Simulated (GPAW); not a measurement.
Consider InAs (zinc-blende (AlAs)1-x(InAs)x, x = 1, F-43m).

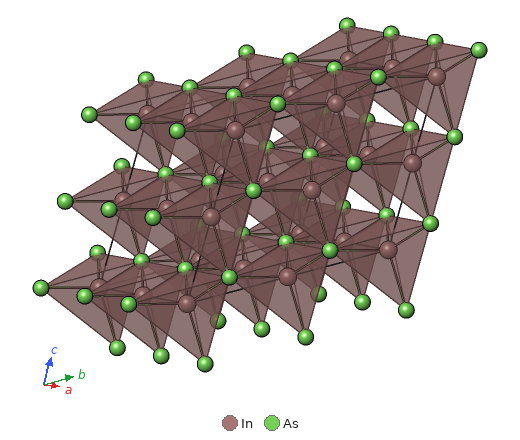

The structure (indium brown, arsenic green). Some periodic images of atoms are drawn too.

```xyz
16
Lattice="0.0000 6.0580 6.0580 6.0580 0.0000 6.0580 6.0580 6.0580 0.0000" Properties=species:S:1:pos:R:3 pbc="T T T"
In    0.0000    0.0000    0.0000
As    1.5145    1.5145    1.5145
In    3.0290    3.0290    0.0000
As    4.5435    4.5435    1.5145
In    3.0290    0.0000    3.0290
As    4.5435    1.5145    4.5435
In    6.0580    3.0290    3.0290
As    7.5725    4.5435    4.5435
In    0.0000    3.0290    3.0290
As    1.5145    4.5435    4.5435
In    3.0290    6.0580    3.0290
As    4.5435    7.5725    4.5435
In    3.0290    3.0290    6.0580
As    4.5435    4.5435    7.5725
In    6.0580    6.0580    6.0580
As    7.5725    7.5725    7.5725
```

Absorber: atom 2, with 4 In at 2.62 Å (tetrahedral). Method: GPAW, PBE, excited-electron core hole (neutral cell), 16-atom cell with 8.6 Å between holes, 4×4×4 k points, dipole transitions, Gaussian full width 2.14 eV up to 4 eV, rising linearly to 3.5 eV at 25 eV.

Question: What does the As K edge look like?

Main maxima up to 27 eV above the zero (height): 3.2 eV (1.52), 12.4 eV (0.89) and 21.6 eV (1.01). A K edge sees empty p states on the absorber. 

The As K spectrum (energy from the lowest empty level; intensity scaled to a mean of 1 over the first 20 eV):

```tsv
E (eV)	intensity
-2.0	0.02
-0.5	0.43
1.0	1.27
2.5	1.46
4.0	1.45
5.5	1.36
7.0	1.15
8.5	0.72
10.0	0.66
11.5	0.85
13.0	0.88
14.5	0.84
16.0	0.77
17.5	0.75
19.0	0.91
20.5	0.99
22.0	1.00
23.5	0.87
25.0	0.77
26.5	0.92
28.0	1.11
```

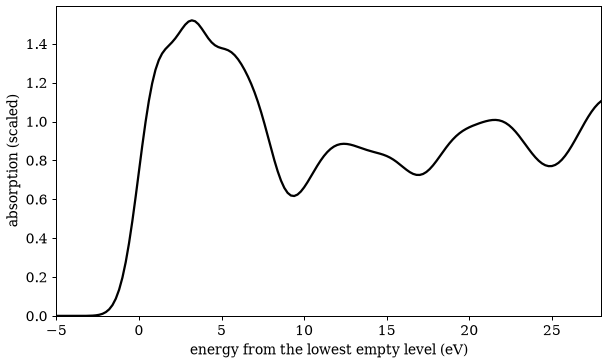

The As K edge.

The script folds with a Gaussian, whereas the core hole's own line is a Lorentzian, so the onset is too steep and the first peak too high. The unit cell's mesh shows no gap over 0.35 eV. That is right for a metallic compound; for a small-gap or correlated insulator it would be the fault of the functional or of the assumed magnetic order, and the hole would be screened too well.

Wall times of the underlying runs (GPAW, PBE, InAs, 16 atoms, cutoff 400 eV), all on 4 MPI ranks of Arm Neoverse V2, shared host:

| run | k-mesh | spectrum's k-mesh | empty bands | core hole | wall time |
| --- | --- | --- | --- | --- | --- |
| SCF | 4×4×4 | – | – | – | 72 s |
| core-level spectrum | 3×3×3 | 4×4×4 | 227 | XCH | 4.9 min |

[Banner, clock and machine lines of the logs are left out without a mark of their own.]

[Logs are printed without paths, hosts, clocks, repeated set-up lines and the standing remarks that a program may print on its own settings, such as how far it seeks lower states.]

[Hosts, paths, dates, database ids (printed as entryN), source tags and the programs' standing remarks are cut or masked in the printed files.]

[Lists of maxima count a maximum above −3 eV only where it reaches 4 % of the highest in the window and stands out from its surroundings by 2 % of it (1.5 % where it reaches 55 %); shoulders and weaker maxima are passed over, and of the rest the first, up to two pre-edge ones and the few strongest are named.]
